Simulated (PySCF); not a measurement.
# C4H9OSi (SMILES C/C=C/CO[SiH2]) (doublet): what the fields show

| atom | x (Å) | y (Å) | z (Å) |
| --- | --- | --- | --- |
| C | 2.8396 | 0.4621 | -0.1446 |
| C | 1.4468 | 0.3444 | 0.3750 |
| C | 0.4863 | -0.3644 | -0.1971 |
| C | -0.9087 | -0.4670 | 0.3194 |
| O | -1.8092 | 0.0036 | -0.6700 |
| Si | -3.4185 | 0.1005 | -0.6031 |
| H | 2.9580 | -0.0893 | -1.0737 |
| H | 3.5492 | 0.0769 | 0.5877 |
| H | 3.0854 | 1.5089 | -0.3209 |
| H | 1.2458 | 0.8767 | 1.2966 |
| H | 0.6661 | -0.8930 | -1.1231 |
| H | -1.1556 | -1.5129 | 0.5465 |
| H | -1.0294 | 0.1231 | 1.2350 |
| H | -3.8957 | 1.0398 | 0.4045 |
| H | -4.0644 | -1.2015 | -0.4815 |

Geometry: GFN2-xTB.

All numbers below come from PySCF, UKS B3LYP, pcH-1 on C H O Si, non-relativistic, mean-field spin-orbit, GIAO.

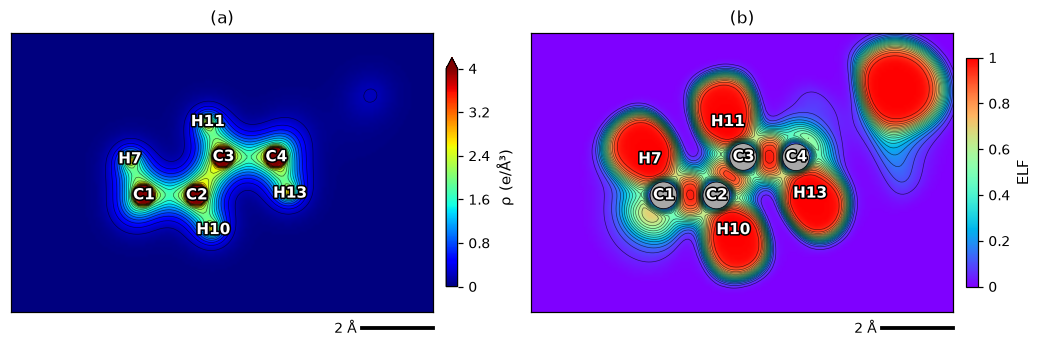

Figure 1. (a) electron density; (b) ELF on the plane of atoms C2, C1 and H7. Grey discs cover the atomic cores in the ELF map.

Question: What does the map show?

Answer: The section cuts through C and H sites. C–C (1.32 Å): the density is about 2.4 e/Å³ at the midpoint; the ELF peaks at about 0.95 between the atoms; a multiple bond. C–H (1.08 Å): ρ is about 2 e/Å³ halfway; the ELF climbs to about 1 towards the hydrogen, as it does in any bond to H; an ordinary covalent bond to hydrogen. C–C (1.49 Å): the density is about 1.8 e/Å³ at the midpoint; the ELF peaks at about 0.95 between the atoms (localised, covalent bonding).

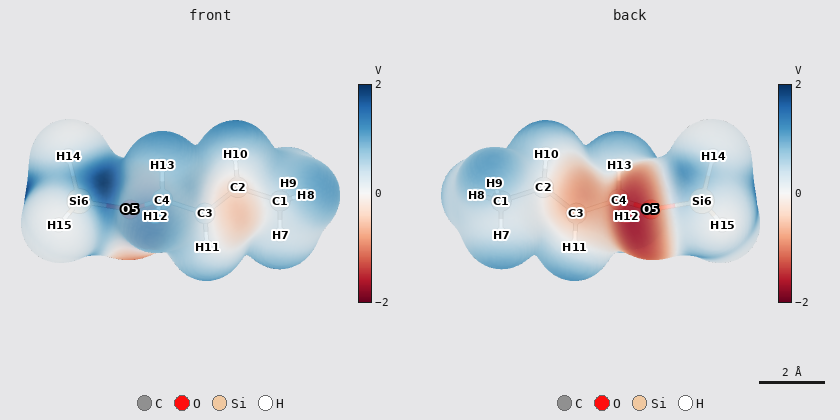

Figure 2. The molecular electrostatic potential painted on the density surface at 0.004 e/bohr³, seen from the front and from behind; red is negative and blue positive.

Question: Which sites attract a positive test charge, and which a negative one?

Answer: A positive charge is drawn to the negative regions and a negative charge to the positive ones. The most negative region (about −1.6 V) lies over O5, the most positive (about +1.8 V) over Si6. O5 is a likely acceptor of a hydrogen bond.

Time and hardware: the PySCF run behind this (15 atoms in its input) took 42 s on one thread of AMD EPYC 7B13, with a peak memory of 0.86 GiB. The host was shared with other jobs.
